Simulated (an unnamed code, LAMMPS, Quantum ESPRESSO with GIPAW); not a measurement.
# What 29Si and 137Ba NMR sees in a model aluminosilicate glass

The model is an aluminosilicate glass of 30 atoms, Si6Al4BaO19, relaxed by DFT.

```
Si Al Ba O
1.0
     7.33455   -0.11463    0.26940
    -0.11463    7.71798   -0.06401
     0.26940   -0.06401    7.40824
Si Al Ba O
6 4 1 19
Direct
  0.00591 0.31248 0.32857
  0.90075 0.53495 0.79280
  0.63471 0.44662 0.53121
  0.90019 0.84932 0.06823
  0.01018 0.19160 0.91029
  0.42993 0.22976 0.85257
  0.38392 0.51592 0.17026
  0.18464 0.97918 0.36057
  0.23875 0.61643 0.50547
  0.48407 0.92289 0.08339
  0.62109 0.95515 0.51346
  0.04767 0.15282 0.45446
  0.53202 0.29068 0.65008
  0.47696 0.53956 0.41845
  0.86789 0.32515 0.82834
  0.21362 0.21845 0.81352
  0.03950 0.85726 0.22482
  0.16366 0.47715 0.31832
  0.88581 0.65382 0.97482
  0.09689 0.55413 0.68580
  0.38771 0.06038 0.25352
  0.79609 0.37597 0.38855
  0.50479 0.03541 0.87297
  0.38784 0.71573 0.08220
  0.94576 0.98739 0.89768
  0.27252 0.83623 0.51368
  0.01090 0.24742 0.12147
  0.46563 0.36329 0.01560
  0.70294 0.89709 0.16471
  0.73042 0.59039 0.66501
```

Atoms are numbered through the whole cell, in this order.

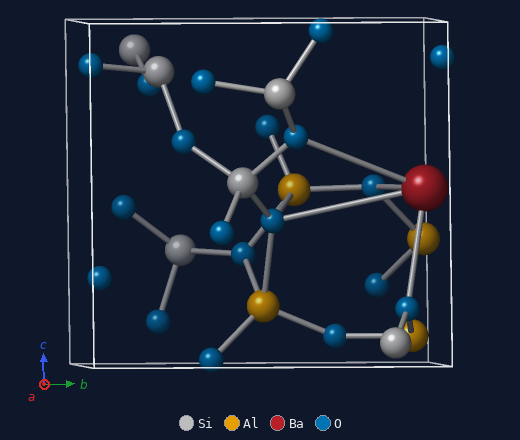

The relaxed model (silicon light grey, aluminium orange, barium red, oxygen blue). Bonds to atoms that aren't drawn are left out.

```csv
atom,surroundings,further,mean bond (Å),bridge angle (°)
Si1,Q4,"next 3 Al, 2 Si (an anion bridges three)",1.641,150
Si2,Q4,"next 1 Al, 3 Si",1.640,137
Si3,Q4,"next 2 Al, 3 Si (an anion bridges three)",1.645,141
Si4,Q4,"next 2 Al, 2 Si",1.637,140
Si5,Q4,next 4 Si,1.628,144
Si6,Q4,"next 2 Al, 2 Si",1.640,140
Ba11,Ba[6],-,2.832,-
```

Estimate the calculated NMR parameters of the sites listed (PBE; shieldings by GIPAW, field gradients by a separate PAW run).

Shifts follow from reference lines fitted to measured solids with this functional and these files. 29Si: δ = (307.6 − σ) / 1.246, zero at TMS, fitted to 11 measured sites in Al2Si2O5(OH)4, Al2SiO5, BaSiO3, Li2Si2O5, LiAlSi2O6, Mg3Si4O10(OH)2, Na2Si2O5, SiO2 and SrLi2SiO4 and others, with a scatter of 1.4 ppm (standard error over the points kept). Those crystals were relaxed in atoms and cell by the unnamed code on the PAW set used for this model (soft_1). The σ that goes into the line is σ_iso plus the shape term of a spherical sample, 7.9 ppm here. The silicon line rests on four-coordinate oxides alone.

σ_iso holds no macroscopic shape term. C_Q is for 137Ba.

```csv
atom,σ_iso (ppm),span (ppm),δ_iso (ppm),C_Q (MHz),η_Q
Si1,425.5,71.3,-100.9,-,-
Si2,422.6,55.2,-98.6,-,-
Si3,420.6,11.1,-97.0,-,-
Si4,419.9,59.8,-96.4,-,-
Si5,429.5,52.6,-104.2,-,-
Si6,420.8,81.9,-97.2,-,-
Ba11,5332,271,-,-75.1,0.63
```

The shares of structural units belong to this one small cell, cooled at 100 K/ps, and are not those of a real glass; strain and the lack of motion tend to raise C_Q of tetrahedral and modifier sites. Spin-orbit coupling is missing, which matters for the heavy atoms and their light neighbours. The k mesh (2×2×2, shifted) is coarse and was not converged for this cell.

Measured cost of this study's runs, whether or not they are used above (PBE, BaAl4Si6O19, 30 atoms, k-mesh 2×2×2), on shared hosts:

| program | run | cutoff | hardware | wall time |
| --- | --- | --- | --- | --- |
| unnamed code | SCF and fields at the nuclei | 420 eV | 4 threads of Arm Neoverse V2 | 11 s |

Each time is that of one step. Some steps read the files of earlier runs, which need not all be listed here.

[Logs are printed without paths, hosts, clocks, repeated set-up lines and the standing remarks that a program may print on its own settings, such as how far it seeks lower states.]

[Hosts, paths, dates, database ids (printed as entryN), source tags and the programs' standing remarks are cut or masked in the printed files.]

[Where a shifted k mesh is named, it is that of the shielding runs; field gradients and relaxations by the unnamed code can have run on the unshifted mesh.]

[This study's Quantum ESPRESSO runs used a patched development version (8.0dev).]
